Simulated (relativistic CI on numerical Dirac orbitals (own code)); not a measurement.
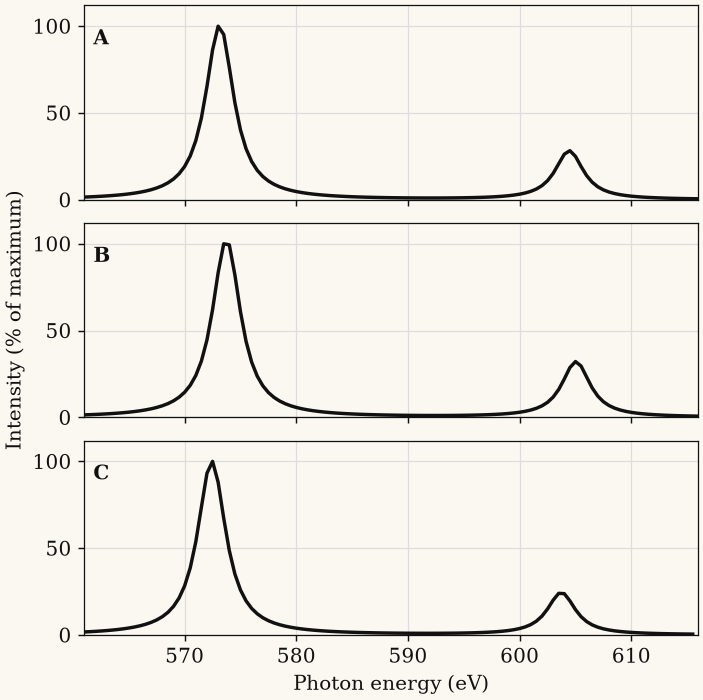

M₂,₃ X-ray absorption of Ag III (Ag²⁺), [Kr] 4d⁹, in 3 environments. Multiplet model: relativistic Dirac–Coulomb–Breit theory, one configuration a step, Slater integrals scaled by 0.8, 300 K, Voigt broadening (Lorentzian 3 eV, Gaussian 0.4 eV full widths), computed with a radial Dirac CI code.

(1) a field of D3d symmetry with 10Dq = 16,000, Dσ = 310, Dτ = 20 cm⁻¹
(2) a field of D3d symmetry with 10Dq = 33,150, Dσ = −80, Dτ = 200 cm⁻¹
(3) a field of D3d symmetry with 10Dq = 25,800, Dσ = 730, Dτ = −60 cm⁻¹

### Match the spectra to the environments.

A is (3), maxima at 573.1 eV (100) and 604.4 eV (28); B is (2), maxima at 573.7 eV (100) and 605.0 eV (32); C is (1), maxima at 572.4 eV (100) and 603.7 eV (24) (heights in % of each maximum). The ground-state spin is S = 0.50 in all.

Limits of the model: free-ion energies, so absolute edge positions are off by a few eV from solids.
